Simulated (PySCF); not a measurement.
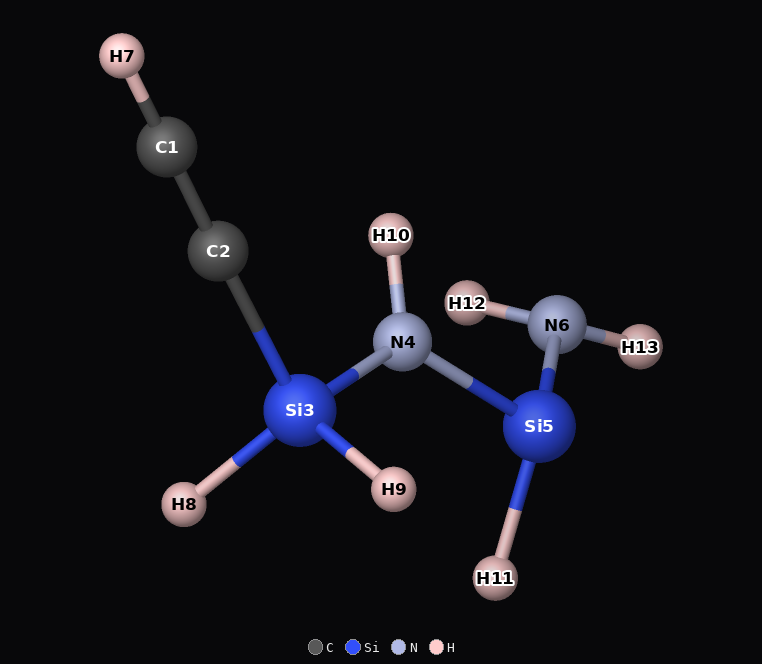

State: neutral, doublet. The computed structure is the end point of a GFN2-xTB optimisation. No frequency run is at hand to confirm it as a minimum. Properties computed with UKS B3LYP, pcH-1 on C H N Si, non-relativistic (PySCF 2.14.0).

Give the isotropic hyperfine couplings (Fermi-contact term alone) of C1, C2, Si3, N4, Si5, N6, H7, H8, H9, H10, H11, H12, H13.

| atom | isotope | a_iso (MHz) |
| --- | --- | --- |
| C1 | 13C | 0.1 |
| C2 | 13C | −0.5 |
| Si3 | 29Si | 3.4 |
| N4 | 14N | 9.1 |
| Si5 | 29Si | −643.5 |
| N6 | 14N | 40.3 |
| H7 | 1H | −0.1 |
| H8 | 1H | 3.0 |
| H9 | 1H | 3.6 |
| H10 | 1H | −8.4 |
| H11 | 1H | 193.0 |
| H12 | 1H | 54.2 |
| H13 | 1H | −2.7 |

The geometry is semi-empirical. Around Si such bond lengths and angles can be off by a tenth of an ångström or more and by several degrees, and values that hang on the shape move with them.

Run time: the PySCF run behind this (13 atoms in its input) took 28 s on one thread of AMD EPYC 9R45, with a peak memory of 0.8 GiB. The host was shared with other jobs.
